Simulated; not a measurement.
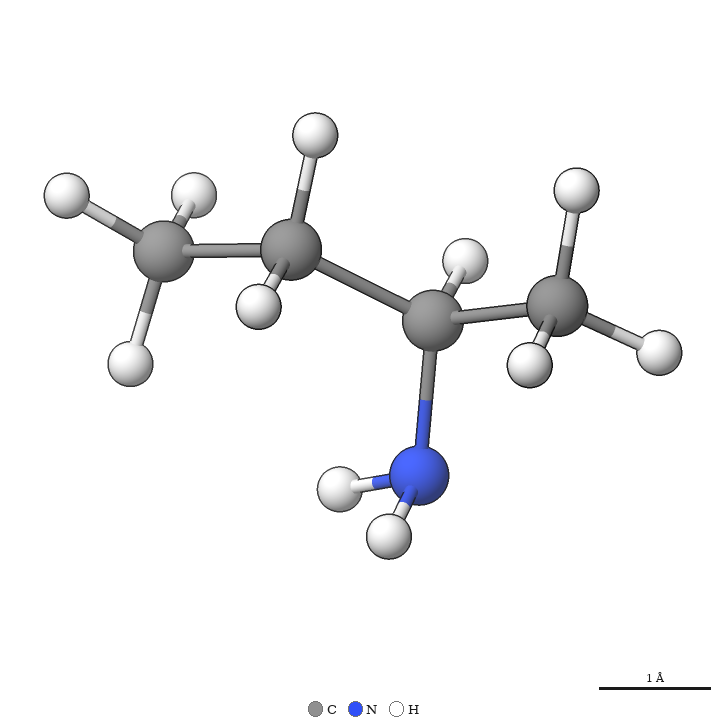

The picture shows the input geometry.

Input file:

```yaml
crystal:
  periodic: [false, false, false]
  atoms:
    - {symbol: C, position_ang: [-0.308857, 1.857523, -0.621985]}
    - {symbol: C, position_ang: [0.560324, 0.712433, -0.134232]}
    - {symbol: C, position_ang: [-0.139580, -0.648215, -0.138548]}
    - {symbol: C, position_ang: [0.817803, -1.749893, 0.276684]}
    - {symbol: N, position_ang: [-1.331249, -0.727585, 0.696497]}
    - {symbol: H, position_ang: [-1.178551, 2.009383, 0.023037]}
    - {symbol: H, position_ang: [0.245592, 2.798227, -0.639639]}
    - {symbol: H, position_ang: [-0.674713, 1.670357, -1.636125]}
    - {symbol: H, position_ang: [0.913134, 0.918631, 0.884730]}
    - {symbol: H, position_ang: [1.457294, 0.645578, -0.760605]}
    - {symbol: H, position_ang: [-0.469333, -0.850224, -1.166575]}
    - {symbol: H, position_ang: [1.161775, -1.590512, 1.304454]}
    - {symbol: H, position_ang: [1.699648, -1.771841, -0.367400]}
    - {symbol: H, position_ang: [0.325220, -2.722348, 0.233821]}
    - {symbol: H, position_ang: [-1.089546, -0.544946, 1.664936]}
    - {symbol: H, position_ang: [-2.011964, -0.029267, 0.425249]}
basis:
  gaussian: {orbitals: "6-31G*"}
hamiltonian: {xc: {name: PBE}, dispersion: d4}
md: {timestep: 1 fs, n_steps: 30, ensemble: nvt_nose_hoover, temperature: 700, initial_velocities: maxwell_boltzmann, seed: 582}
```

It was started with:

```sh
dft run in.yaml --threads 4 --pin off --events-out ev --progress --plain --max-ram 10444MiB
```

What the program printed (its end):

```
mean field -5808.66607825 eV, -213.4645411204 hartree, gradient 8.8e-6 eV, S^2 0.000000; 1 other end points of the search recorded, 0 dependent functions left out
the calculation of the forces begins
reference -5808.66610201 eV, -213.4645419937 hartree; 21, 21 occupied and 76, 76 virtual orbitals, 1340 factors
md step    30: t =    30.00 fs  T =   317.6 K  F+E_penalty+E_count = -5808.95127523 eV  E_kin = 0.574699 eV  conserved = -5808.40252653 eV  (49 SCF iters, 3 dispersion substeps)
Total energy: -5808.95129899 eV, -213.4750227893 hartree
Atom 0 at    -0.259632     1.946406    -0.643219 Å, force     0.456744    -1.268804    -0.756200 eV/Å
Atom 1 at     0.486634     0.698054    -0.140088 Å, force     3.315802     0.636180    -0.731267 eV/Å
Atom 2 at    -0.149828    -0.689397    -0.113931 Å, force    -1.069042     0.933960     0.125308 eV/Å
Atom 3 at     0.866926    -1.740874     0.274902 Å, force    -0.359414    -0.570293    -1.816522 eV/Å
Atom 4 at    -1.389480    -0.813688     0.721953 Å, force     1.762773    -0.048965     1.127844 eV/Å
Atom 5 at    -0.869102     2.302177     0.165092 Å, force    -0.917687     0.597555     0.353082 eV/Å
Atom 6 at     0.454191     2.695983    -0.933075 Å, force     0.816425     0.851935     0.336494 eV/Å
Atom 7 at    -0.791088     1.840923    -1.599845 Å, force    -0.655512    -0.517971     0.145766 eV/Å
Atom 8 at     1.023600     1.064555     0.775650 Å, force    -0.838187    -0.683617     0.509214 eV/Å
Atom 9 at     1.506865     0.524560    -0.708794 Å, force    -1.707036     0.434159    -0.051015 eV/Å
Atom 10 at    -0.575706    -0.787495    -1.120738 Å, force     0.461491    -0.596580    -0.579724 eV/Å
Atom 11 at     1.092499    -1.663715     1.307503 Å, force     0.196282     0.069584     1.662232 eV/Å
Atom 12 at     1.837929    -1.530695    -0.254271 Å, force    -0.658700    -0.691487     0.037795 eV/Å
Atom 13 at     0.396142    -2.747361     0.082998 Å, force     0.836509     0.523925     0.041401 eV/Å
Atom 14 at    -1.062043    -0.360025     1.605653 Å, force    -0.569169    -0.457440     0.031866 eV/Å
Atom 15 at    -1.997277    -0.113917     0.342679 Å, force    -1.071278     0.787858    -0.436274 eV/Å
Dipole moment:     0.136830     0.341947    -0.022233 e Å
```

Self-consistency was reached.

A run of the calculation behind this (16 atoms in its input) took 43 s of wall time on 4 threads of Intel Xeon Platinum 8375C. The host was shared, so the time is rough. The program was a development build.
